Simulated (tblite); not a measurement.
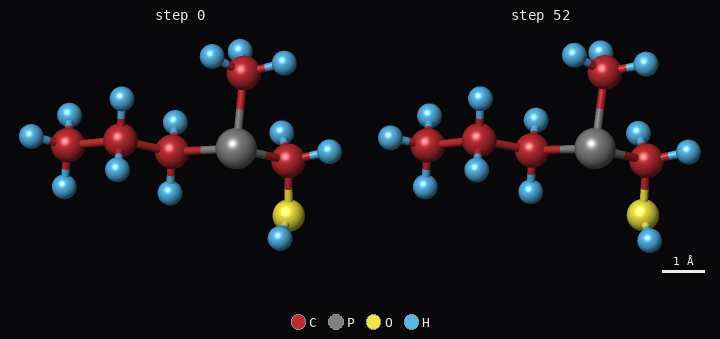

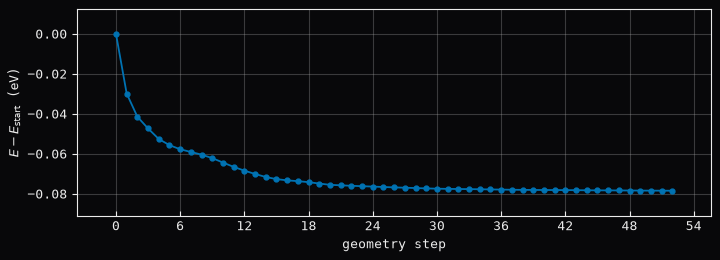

First and last geometry of a relaxation of C5H13OP, with the history of the run. Style: ball-and-stick. Shown at a tilt.

These are results of tblite, GFN2-xTB geometry optimisation, gas phase, not measurements. 

Question: What do the curves and the structures tell?

Answer: It converged. After 52 geometry steps the energy has fallen by 0.078 eV. An H atom moves most after the best rigid fit: 0.24 Å. By element the largest moves are H 0.24 Å, O 0.14 Å, P 0.06 Å, C 0.05 Å. Near-neighbour distances that change, for instance: C–P 1.851 → 1.877 Å, C–C 1.539 → 1.524 Å, C–P 1.837 → 1.852 Å, C–O 1.416 → 1.405 Å. Bond angles that change, for instance: C–O–H 104.8° → 108.7°, O–C–H 108.0° → 111.2°, P–C–O 113.7° → 111.4°. Among other motions, groups turn about C–O by about 25°.
